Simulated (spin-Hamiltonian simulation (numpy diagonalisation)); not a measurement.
# EPR of Ti³⁺ as the crystal turns

Each point is a computed resonance of Ti³⁺ at 9.4 GHz for one direction of the field in the xy plane. Spin S = 1/2; g = 1.8368, 1.8689 and 1.9570 along x, y and z; A⊥(⁴⁷Ti) = 42.1 MHz and A∥(⁴⁷Ti) = 81.2 MHz.

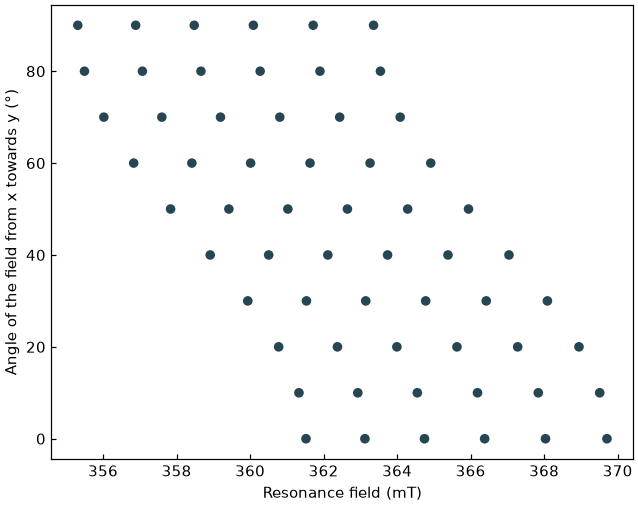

The ⁴⁷Ti nucleus, with spin 5/2, splits the resonance into six. With the field along x the lines run from 361.5 to 369.7 mT, so |A| = g μ_B ΔB/h = 42.1 MHz for a mean step of 1.64 mT. With the field along y the lines run from 355.3 to 363.4 mT, so |A| = g μ_B ΔB/h = 42.1 MHz for a mean step of 1.61 mT.
